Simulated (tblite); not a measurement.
Geometry relaxation of C$_{4}$H$_{12}$FNSi$_{3}$ (part 1 of 3)

The run: geometry relaxation of C$_{4}$H$_{12}$FNSi$_{3}$. Method and program: GFN2-xTB geometry optimisation, gas phase (tblite 0.8.0).

It belongs to a series of runs on one base structure; here: constitutional isomer.

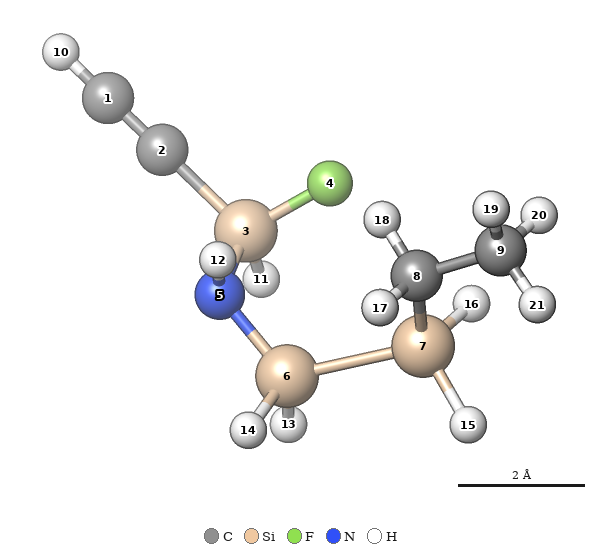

Figure 1. The structure as given in the input (ball-and-stick view, seen at a tilt; atoms are numbered from 1 in the order of the input).

Input file:
```
{"job": {"kind": "relax", "xc": "GFN2-xTB", "basis": "xTB"}, "charge": 0, "multiplicity": 1}
C      4.725300     1.699200    -0.723300
C      3.820000     1.014600    -0.321000
Si     2.442900    -0.068400     0.320600
F      1.387000     0.884400     1.073200
N      1.594700    -0.710600    -0.994400
Si     0.421200    -1.831100    -0.515700
Si    -1.435100    -1.016300     0.637000
C     -2.100700     0.464300    -0.283100
C     -3.326200     1.115300     0.336900
H      5.503400     2.314200    -1.085000
H      2.920400    -1.131500     1.219400
H      1.173200     0.054900    -1.513900
H      1.082000    -2.921200     0.251700
H     -0.074200    -2.413000    -1.780400
H     -2.482600    -2.067300     0.740300
H     -1.046200    -0.620900     2.032000
H     -2.359600     0.154800    -1.305100
H     -1.316400     1.207200    -0.374100
H     -3.652100     1.973600    -0.267100
H     -3.111300     1.489600     1.350800
H     -4.174600     0.425100     0.407800
```

The first line tells a small driver script what to run in tblite; the rest is the geometry in Å.

Hardware: 1 CPU thread, shared host.

Launch command:
```bash
OMP_NUM_THREADS=1 python <driver script> task.json out
```

Log:
```
step      E/eV     max force
  0    -749.03007    2.698
  1    -749.17715    0.780
  2    -749.21446    0.572
  3    -749.23710    0.569
  4    -749.26456    1.827
  5    -749.30139    0.977
  6    -749.33345    0.683
  7    -749.36491    0.285
  8    -749.37498    0.246
  9    -749.38885    0.238
 10    -749.39776    0.198
 11    -749.40731    0.222
 12    -749.41544    0.169
 13    -749.42151    0.255
 14    -749.42579    0.202
 15    -749.42904    0.240
 16    -749.43183    0.122
 17    -749.43444    0.091
 18    -749.43688    0.100
 19    -749.43908    0.101
 20    -749.44097    0.155
 21    -749.44233    0.069
 22    -749.44367    0.084
 23    -749.44488    0.125
 24    -749.44630    0.135
 25    -749.44788    0.144
 26    -749.44947    0.102
 27    -749.45133    0.100
 28    -749.45363    0.109
 29    -749.45591    0.095
 30    -749.45784    0.174
 31    -749.45917    0.156
 32    -749.46105    0.258
 33    -749.46274    0.166
 34    -749.46638    0.119
 35    -749.46763    0.134
 36    -749.47060    0.152
 37    -749.47196    0.123
 38    -749.47328    0.078
 39    -749.47438    0.073
 40    -749.47580    0.089
 41    -749.47711    0.072
 42    -749.47834    0.102
 43    -749.47945    0.102
 44    -749.48036    0.218
 45    -749.48140    0.096
 46    -749.48226    0.049
 47    -749.48276    0.052
 48    -749.48363    0.069
 49    -749.48441    0.064
 50    -749.48525    0.047
 51    -749.48592    0.096
 52    -749.48617    0.127
 53    -749.48684    0.048
 54    -749.48729    0.051
 55    -749.48777    0.054
 56    -749.48811    0.046
 57    -749.48862    0.069
 58    -749.48903    0.081
 59    -749.48958    0.077
 60    -749.49002    0.056
 61    -749.49043    0.044
 62    -749.49085    0.051
 63    -749.49136    0.089
 64    -749.49205    0.099
 65    -749.49280    0.108
 66    -749.49320    0.179
 67    -749.49379    0.044
 68    -749.49405    0.041
 69    -749.49432    0.053
 70    -749.49467    0.062
 71    -749.49521    0.068
 72    -749.49579    0.071
 73    -749.49630    0.053
 74    -749.49673    0.045
 75    -749.49715    0.072
 76    -749.49759    0.079
 77    -749.49805    0.060
 78    -749.49846    0.046
 79    -749.49883    0.063
 80    -749.49919    0.044
 81    -749.49955    0.048
 82    -749.49993    0.056
 83    -749.50037    0.069
 84    -749.50088    0.089
 85    -749.50139    0.055
 86    -749.50188    0.043
 87    -749.50237    0.045
 88    -749.50287    0.046
 89    -749.50343    0.062
 90    -749.50396    0.052
 91    -749.50433    0.041
 92    -749.50456    0.074
 93    -749.50482    0.082
 94    -749.50516    0.080
 95    -749.50550    0.054
 96    -749.50576    0.037
 97    -749.50597    0.039
 98    -749.50620    0.037
 99    -749.50650    0.041
100    -749.50680    0.027
101    -749.50697    0.047
102    -749.50707    0.033
103    -749.50720    0.027
104    -749.50750    0.025
105    -749.50767    0.018
106    -749.50784    0.020
107    -749.50796    0.025
108    -749.50806    0.061
109    -749.50817    0.021
110    -749.50825    0.021
111    -749.50832    0.023
112    -749.50842    0.025
113    -749.50853    0.019
114    -749.50862    0.019
115    -749.50868    0.020
116    -749.50876    0.020
117    -749.50889    0.031
118    -749.50904    0.032
119    -749.50917    0.042
120    -749.50926    0.025
121    -749.50936    0.025
122    -749.50949    0.027
123    -749.50967    0.028
124    -749.50983    0.027
125    -749.50996    0.021
126    -749.51005    0.021
127    -749.51014    0.022
128    -749.51020    0.017
129    -749.51025    0.015
130    -749.51030    0.016
131    -749.51035    0.017
132    -749.51042    0.022
133    -749.51049    0.023
134    -749.51054    0.017
135    -749.51058    0.015
136    -749.51062    0.016
137    -749.51067    0.016
138    -749.51073    0.017
139    -749.51081    0.019
140    -749.51089    0.021
141    -749.51099    0.030
142    -749.51111    0.033
143    -749.51125    0.030
144    -749.51142    0.030
145    -749.51159    0.036
146    -749.51174    0.032
147    -749.51185    0.031
148    -749.51194    0.026
149    -749.51201    0.022
150    -749.51208    0.027
151    -749.51213    0.021
152    -749.51217    0.011
153    -749.51219    0.008
```

Trajectory as extended XYZ (Å, eV, eV/Å), 23 of the 154 frames kept, from step=0 to step=153:
```
21
Properties=species:S:1:pos:R:3:forces:R:3 step=0 energy=-749.03007
C     4.7253    1.6992   -0.7233   -0.1870  -0.0910   0.0600
C     3.8200    1.0146   -0.3210   -0.0790  -0.0570   0.0610
Si    2.4429   -0.0684    0.3206    1.6990   0.4540   0.7740
F     1.3870    0.8844    1.0732   -0.0190   0.2160   0.3740
N     1.5947   -0.7106   -0.9944    0.1740   0.8670  -0.8730
Si    0.4212   -1.8311   -0.5157   -1.9510  -1.8370   0.3110
Si   -1.4351   -1.0163    0.6370    0.6850  -0.8650   0.8080
C    -2.1007    0.4643   -0.2831   -0.5730   0.2790  -0.4660
C    -3.3262    1.1153    0.3369   -0.3290   0.4450   0.2700
H     5.5034    2.3142   -1.0850   -0.0830  -0.0890   0.0510
H     2.9204   -1.1315    1.2194   -0.1720   0.4360  -0.1920
H     1.1732    0.0549   -1.5139    0.2300  -0.2730  -0.3230
H     1.0820   -2.9212    0.2517    0.0000   0.3190  -0.2650
H    -0.0742   -2.4130   -1.7804    0.2300   0.0150  -0.0340
H    -2.4826   -2.0673    0.7403    0.1450   0.2580   0.0260
H    -1.0462   -0.6209    2.0320   -0.2940  -0.0800  -0.3660
H    -2.3596    0.1548   -1.3051    0.0590   0.0890   0.0780
H    -1.3164    1.2072   -0.3741    0.1460   0.2340  -0.0380
H    -3.6521    1.9736   -0.2671    0.0570  -0.1860   0.1560
H    -3.1113    1.4896    1.3508   -0.0380  -0.2000  -0.3860
H    -4.1746    0.4251    0.4078    0.3000   0.0680  -0.0260
21
Properties=species:S:1:pos:R:3:forces:R:3 step=7 energy=-749.36491
C     4.7342    1.7189   -0.7300    0.0140   0.0060  -0.0140
C     3.8407    1.0327   -0.3122   -0.0430  -0.0090  -0.1160
Si    2.4787   -0.0352    0.3283    0.0630   0.0900   0.1860
F     1.4757    0.9127    1.1765    0.0790   0.1740   0.2120
N     1.4901   -0.7013   -0.9028    0.1530   0.1090  -0.1890
Si    0.3099   -1.9336   -0.5548   -0.0350  -0.0690  -0.0120
Si   -1.4231   -1.0389    0.6686   -0.1070   0.0150   0.0290
C    -2.1085    0.4664   -0.2851   -0.0890   0.1580  -0.0370
C    -3.3322    1.1292    0.3347   -0.0670  -0.0090   0.0810
H     5.5182    2.3217   -1.0938   -0.0430  -0.0250   0.0320
H     2.9200   -1.0690    1.2387    0.0610  -0.0100   0.0360
H     1.2317   -0.0278   -1.6082    0.0120  -0.1520  -0.1370
H     1.1095   -2.9066    0.2016   -0.0560  -0.0890  -0.1130
H    -0.0452   -2.4658   -1.8812    0.0790  -0.0130   0.0430
H    -2.4928   -2.0391    0.7733   -0.1540  -0.0340   0.0780
H    -1.1018   -0.6184    2.0437   -0.0320  -0.0110  -0.0620
H    -2.3595    0.1679   -1.3041    0.0010  -0.0650  -0.0740
H    -1.3277    1.2211   -0.3769    0.1270   0.0330   0.0100
H    -3.6698    1.9862   -0.2554    0.0660  -0.1360   0.0510
H    -3.1054    1.4788    1.3392   -0.0030   0.0180   0.0070
H    -4.1515    0.4170    0.4067   -0.0260   0.0190  -0.0120
21
Properties=species:S:1:pos:R:3:forces:R:3 step=14 energy=-749.42579
C     4.7289    1.7187   -0.7359   -0.0500  -0.0170  -0.0120
C     3.8182    1.0351   -0.3534    0.0180   0.0630  -0.0260
Si    2.4694    0.0021    0.3589   -0.0480  -0.0560  -0.0250
F     1.5607    0.9775    1.2844    0.0400  -0.0180  -0.0210
N     1.4903   -0.6823   -0.8798   -0.0840   0.0180   0.0270
Si    0.3026   -1.9275   -0.5622    0.0060  -0.0840   0.0100
Si   -1.4606   -1.0548    0.6574    0.0080   0.0170  -0.0530
C    -2.1098    0.4745   -0.2906   -0.0740   0.0000   0.0030
C    -3.3350    1.1248    0.3450   -0.0040   0.0090  -0.0170
H     5.5148    2.3202   -1.0890    0.0450   0.0230  -0.0290
H     2.9409   -1.0408    1.2526   -0.0160   0.0460  -0.0200
H     1.2876   -0.1143   -1.6897    0.1790  -0.0130   0.0930
H     1.0869   -2.9520    0.1370   -0.0230  -0.0360   0.0300
H    -0.0017   -2.4817   -1.8930    0.0050   0.0840   0.0080
H    -2.5575   -2.0270    0.8144   -0.0310   0.0200  -0.0270
H    -1.1312   -0.6208    2.0223    0.0220  -0.0020   0.0290
H    -2.3593    0.1748   -1.3132   -0.0090   0.0470   0.0150
H    -1.3146    1.2224   -0.3745   -0.0510  -0.0740   0.0370
H    -3.6739    1.9760   -0.2460    0.0080  -0.0020   0.0220
H    -3.1081    1.4781    1.3499    0.0030  -0.0360  -0.0530
H    -4.1576    0.4140    0.4121    0.0540   0.0110   0.0090
21
Properties=species:S:1:pos:R:3:forces:R:3 step=21 energy=-749.44233
C     4.7202    1.7257   -0.7560   -0.0100   0.0000  -0.0100
C     3.7970    1.0539   -0.3828    0.0270   0.0090   0.0090
Si    2.4703    0.0176    0.3681    0.0240  -0.0250   0.0560
F     1.6152    1.0048    1.3266   -0.0490   0.0040  -0.0160
N     1.4617   -0.6694   -0.8376    0.0360  -0.0170   0.0510
Si    0.2952   -1.9447   -0.5554    0.0030   0.0360  -0.0100
Si   -1.4819   -1.0642    0.6467    0.0260  -0.0240  -0.0380
C    -2.1254    0.4694   -0.2971    0.0180  -0.0220   0.0230
C    -3.3419    1.1227    0.3475    0.0270  -0.0100  -0.0180
H     5.5184    2.3187   -1.0973    0.0120   0.0200  -0.0480
H     2.9521   -1.0182    1.2601    0.0350  -0.0100   0.0270
H     1.3963   -0.1657   -1.7066   -0.0120  -0.0670  -0.0120
H     1.0634   -3.0011    0.1250   -0.0500   0.0480   0.0000
H     0.0175   -2.4493   -1.9094   -0.0200   0.0360  -0.0080
H    -2.6019   -2.0078    0.8164   -0.0020  -0.0120  -0.0330
H    -1.1357   -0.6287    2.0093    0.0060  -0.0060   0.0070
H    -2.3723    0.1944   -1.3270    0.0120   0.0200   0.0400
H    -1.3170    1.2027   -0.3550   -0.0340   0.0040  -0.0290
H    -3.6778    1.9782   -0.2380   -0.0270  -0.0090   0.0240
H    -3.1021    1.4696    1.3507   -0.0180  -0.0220  -0.0210
H    -4.1604    0.4085    0.4185   -0.0020   0.0470   0.0080
21
Properties=species:S:1:pos:R:3:forces:R:3 step=28 energy=-749.45363
C     4.7163    1.7379   -0.7850   -0.0400  -0.0430   0.0240
C     3.8015    1.0690   -0.3834    0.0250  -0.0170   0.0520
Si    2.4919    0.0253    0.4026    0.0190  -0.0330  -0.0400
F     1.6135    1.0166    1.3363    0.0140  -0.0490  -0.0160
N     1.4803   -0.6778   -0.7951    0.0400  -0.0350   0.0210
Si    0.2885   -1.9363   -0.5595    0.0000   0.0660   0.0480
Si   -1.4943   -1.0741    0.6338   -0.0230   0.0280  -0.0280
C    -2.1365    0.4664   -0.2956    0.0310   0.0080  -0.0330
C    -3.3484    1.1203    0.3516   -0.0050  -0.0030   0.0170
H     5.5131    2.3251   -1.1450   -0.0580  -0.0130  -0.0310
H     2.9924   -1.0086    1.2965   -0.0090   0.1080  -0.0150
H     1.4828   -0.2476   -1.7037    0.0480   0.0350  -0.0220
H     1.0107   -3.0127    0.1309   -0.0010  -0.0380  -0.0110
H     0.0131   -2.3868   -1.9308    0.0040  -0.0140  -0.0180
H    -2.6283   -2.0057    0.7833    0.0310  -0.0150  -0.0060
H    -1.1349   -0.6489    1.9958   -0.0280  -0.0160   0.0250
H    -2.3793    0.2060   -1.3282   -0.0320  -0.0400  -0.0180
H    -1.3284    1.1978   -0.3540    0.0160   0.0420   0.0140
H    -3.6877    1.9795   -0.2242    0.0060   0.0380  -0.0040
H    -3.1019    1.4544    1.3550   -0.0100   0.0380   0.0500
H    -4.1734    0.4170    0.4254   -0.0290  -0.0470  -0.0080
21
Properties=species:S:1:pos:R:3:forces:R:3 step=35 energy=-749.46763
C     4.7038    1.7385   -0.8175   -0.0130   0.0020  -0.0210
C     3.8226    1.0698   -0.3497   -0.0280  -0.0110  -0.0360
Si    2.5210    0.0236    0.4351   -0.0140  -0.0270   0.0300
F     1.6025    1.0013    1.3394   -0.0270  -0.0010   0.0120
N     1.5355   -0.7077   -0.7662    0.0270   0.0500  -0.1210
Si    0.2840   -1.9107   -0.5583    0.0180   0.0260   0.0060
Si   -1.5124   -1.0658    0.6162    0.0250  -0.0220   0.0260
C    -2.1507    0.4801   -0.2996   -0.0030  -0.0200   0.0230
C    -3.3600    1.1218    0.3631   -0.0410   0.0460   0.0170
H     5.4656    2.3294   -1.2371    0.0200   0.0200  -0.0110
H     3.0578   -0.9500    1.3659   -0.0040  -0.0300   0.0450
H     1.6314   -0.3433   -1.7015    0.0320  -0.0280   0.0900
H     0.9320   -3.0381    0.1209    0.0430  -0.0600  -0.0050
H     0.0137   -2.3091   -1.9458    0.0010  -0.0450  -0.0380
H    -2.6356   -2.0187    0.7304    0.0480   0.0240  -0.0120
H    -1.1650   -0.6879    1.9945   -0.0480   0.0190   0.0290
H    -2.4059    0.2089   -1.3276    0.0040   0.0510   0.0040
H    -1.3460    1.2166   -0.3577   -0.0190  -0.0080  -0.0290
H    -3.6985    1.9911   -0.1945   -0.0320   0.0770  -0.0700
H    -3.1179    1.4475    1.3702    0.0330  -0.0090   0.0670
H    -4.1868    0.4198    0.4268   -0.0220  -0.0540  -0.0050
21
Properties=species:S:1:pos:R:3:forces:R:3 step=42 energy=-749.47834
C     4.6773    1.7388   -0.8617   -0.0060  -0.0010  -0.0040
C     3.8252    1.0667   -0.3471   -0.0040   0.0140  -0.0120
Si    2.5503    0.0175    0.4761   -0.0600  -0.0210  -0.0030
F     1.5846    0.9763    1.3486   -0.0150   0.0160   0.0180
N     1.5937   -0.7258   -0.7426   -0.0260  -0.0170  -0.0970
Si    0.3033   -1.8937   -0.5687   -0.0620   0.0020   0.0390
Si   -1.5058   -1.0502    0.6056   -0.0040  -0.0070   0.0140
C    -2.1722    0.4981   -0.2928    0.0540  -0.0190  -0.0250
C    -3.3812    1.1355    0.3782    0.0280  -0.0340  -0.0050
H     5.4183    2.3316   -1.3148    0.0160   0.0180  -0.0150
H     3.1000   -0.9097    1.4470    0.0000  -0.0400   0.0140
H     1.7913   -0.4390   -1.6887    0.0200  -0.0420   0.0860
H     0.8875   -3.0754    0.0878    0.0400   0.0140  -0.0250
H     0.0227   -2.2686   -1.9663    0.0340   0.0090   0.0340
H    -2.6171   -2.0235    0.6761    0.0500   0.0160  -0.0230
H    -1.2276   -0.7052    2.0121    0.0010   0.0210  -0.0620
H    -2.4337    0.2353   -1.3206   -0.0230  -0.0160  -0.0140
H    -1.3704    1.2347   -0.3676    0.0080   0.0530   0.0350
H    -3.7196    2.0116   -0.1746    0.0010  -0.0060   0.0370
H    -3.1339    1.4383    1.3927   -0.0220   0.0320  -0.0020
H    -4.2018    0.4236    0.4281   -0.0290   0.0090   0.0110
21
Properties=species:S:1:pos:R:3:forces:R:3 step=49 energy=-749.48441
C     4.6482    1.7417   -0.9019   -0.0140  -0.0230   0.0360
C     3.8131    1.0734   -0.3532    0.0060   0.0010   0.0210
Si    2.5606    0.0164    0.5066   -0.0050   0.0420  -0.0080
F     1.5795    0.9674    1.3716    0.0020  -0.0230  -0.0340
N     1.6231   -0.7466   -0.7154   -0.0120   0.0440   0.0060
Si    0.3049   -1.8859   -0.5691    0.0380  -0.0080  -0.0070
Si   -1.5057   -1.0367    0.5863   -0.0120   0.0010   0.0360
C    -2.1853    0.5141   -0.2920    0.0240   0.0040  -0.0130
C    -3.3955    1.1376    0.3930    0.0260  -0.0110  -0.0130
H     5.3817    2.3322   -1.3750   -0.0570  -0.0270   0.0110
H     3.1207   -0.8882    1.4972    0.0090   0.0030  -0.0170
H     1.9342   -0.5629   -1.6542   -0.0040  -0.0360  -0.0180
H     0.8709   -3.0965    0.0507    0.0020  -0.0090   0.0120
H     0.0457   -2.2244   -1.9783   -0.0060  -0.0070   0.0010
H    -2.6016   -2.0250    0.6203    0.0020  -0.0200  -0.0060
H    -1.2636   -0.6988    1.9981    0.0320   0.0110  -0.0120
H    -2.4494    0.2551   -1.3205   -0.0180   0.0280  -0.0020
H    -1.3920    1.2610   -0.3584    0.0050   0.0270   0.0020
H    -3.7320    2.0216   -0.1484   -0.0240  -0.0130   0.0270
H    -3.1471    1.4335    1.4100   -0.0070   0.0020  -0.0170
H    -4.2193    0.4278    0.4393    0.0150   0.0140  -0.0060
21
Properties=species:S:1:pos:R:3:forces:R:3 step=56 energy=-749.48811
C     4.6369    1.7363   -0.8964   -0.0100   0.0080  -0.0070
C     3.8050    1.0721   -0.3396    0.0030   0.0020   0.0050
Si    2.5513    0.0147    0.5107    0.0010   0.0210  -0.0030
F     1.5638    0.9607    1.3695   -0.0220  -0.0140  -0.0020
N     1.6138   -0.7374   -0.7168   -0.0060   0.0080  -0.0240
Si    0.3101   -1.8910   -0.5677   -0.0010  -0.0230  -0.0080
Si   -1.4993   -1.0298    0.5838    0.0100   0.0390  -0.0230
C    -2.1815    0.5252   -0.2932   -0.0170   0.0190   0.0010
C    -3.3950    1.1391    0.3962   -0.0030  -0.0030   0.0070
H     5.3567    2.3280   -1.3862   -0.0050  -0.0050   0.0130
H     3.1215   -0.8883    1.4964    0.0000  -0.0060   0.0070
H     1.9600   -0.6075   -1.6523    0.0230  -0.0050   0.0020
H     0.8872   -3.1027    0.0467   -0.0280   0.0200  -0.0030
H     0.0524   -2.2277   -1.9792   -0.0060  -0.0150   0.0250
H    -2.5839   -2.0326    0.6042   -0.0010   0.0180   0.0220
H    -1.2537   -0.6800    1.9929    0.0100  -0.0160  -0.0260
H    -2.4524    0.2752   -1.3223    0.0230   0.0020   0.0010
H    -1.3955    1.2809   -0.3556    0.0130  -0.0220   0.0000
H    -3.7440    2.0233   -0.1373    0.0130  -0.0170   0.0040
H    -3.1477    1.4338    1.4135   -0.0060  -0.0080  -0.0010
H    -4.2145    0.4245    0.4393    0.0110  -0.0040   0.0100
21
Properties=species:S:1:pos:R:3:forces:R:3 step=63 energy=-749.49136
C     4.6106    1.7397   -0.9061    0.0420   0.0320  -0.0200
C     3.7989    1.0769   -0.3200   -0.0820  -0.0290   0.0170
Si    2.5430    0.0148    0.5217    0.0190   0.0010  -0.0070
F     1.5221    0.9349    1.3663   -0.0090  -0.0030   0.0020
N     1.6226   -0.7363   -0.7208    0.0170  -0.0180  -0.0190
Si    0.3158   -1.8866   -0.5757   -0.0270  -0.0150  -0.0190
Si   -1.4876   -1.0106    0.5641    0.0300   0.0010   0.0000
C    -2.1814    0.5446   -0.2956   -0.0010   0.0140  -0.0030
C    -3.3982    1.1393    0.4056    0.0090  -0.0070  -0.0020
H     5.3231    2.3263   -1.4110    0.0100   0.0150   0.0060
H     3.1267   -0.8766    1.5125   -0.0160   0.0060   0.0040
H     2.0377   -0.6861   -1.6359    0.0210   0.0010  -0.0020
H     0.8703   -3.1046    0.0446   -0.0070   0.0010   0.0040
H     0.0518   -2.2330   -1.9823    0.0140  -0.0070  -0.0020
H    -2.5622   -2.0182    0.5909   -0.0630  -0.0270   0.0090
H    -1.2397   -0.6768    1.9726    0.0250   0.0160   0.0400
H    -2.4481    0.3048   -1.3278   -0.0080   0.0010   0.0010
H    -1.3947    1.2997   -0.3515   -0.0120   0.0270   0.0150
H    -3.7578    2.0243   -0.1195    0.0030  -0.0180   0.0150
H    -3.1527    1.4256    1.4261    0.0160   0.0030  -0.0200
H    -4.2093    0.4147    0.4486    0.0180   0.0060  -0.0190
```

The GFN2-xTB geometry optimisation behind this (21 atoms in its input) took 1.8 s on one thread of Arm Neoverse V1, with a peak memory of 0.18 GiB. The machine was shared, so the time is rough.
